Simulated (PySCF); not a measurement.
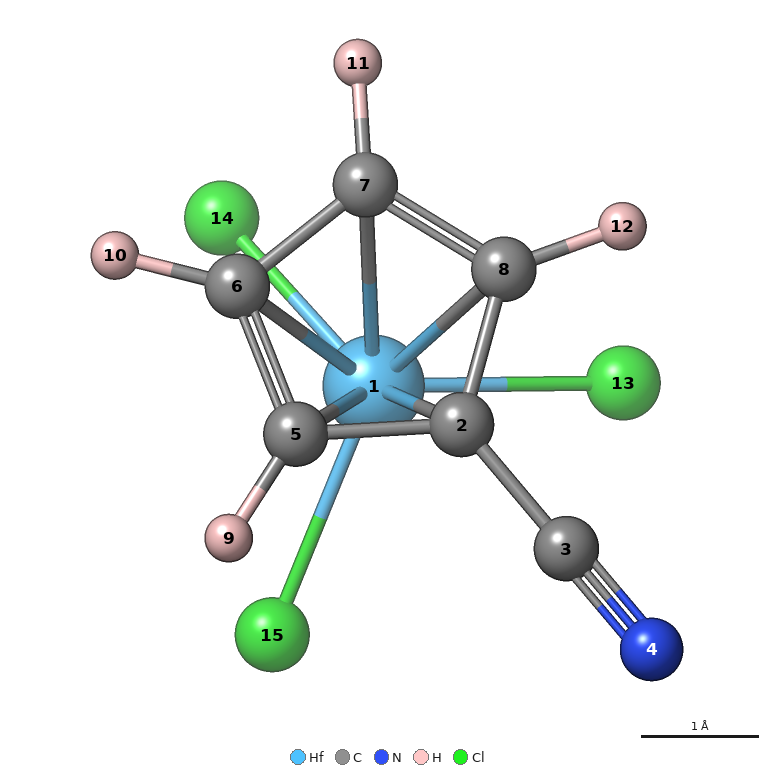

Orthographic view. Depth is shown by fading: the farther an atom, the more it takes the colour of the background. Charge 0, singlet. The computed structure is the end point of a PBE0-D3(BJ)/def2-SVP optimisation. No frequency run is at hand to confirm it as a minimum.

List the bonded neighbours of every atom.

Hf1: C2, C5, C6, C7, C8, Cl13, Cl14, Cl15
C2: Hf1, C3, C5, C8
C3: C2, N4
N4: C3
C5: Hf1, C2, C6, H9
C6: Hf1, C5, C7, H10
C7: Hf1, C6, C8, H11
C8: Hf1, C2, C7, H12
Cl13: Hf1
Cl14: Hf1
Cl15: Hf1
(terminal hydrogens appear only as neighbours)

Run time: the PBE0-D3(BJ)/def2-SVP geometry optimisation behind this (15 atoms in its input) took 9 min of wall time on one thread of AMD EPYC, with a peak memory of 1.2 GiB. The host was shared with other jobs.
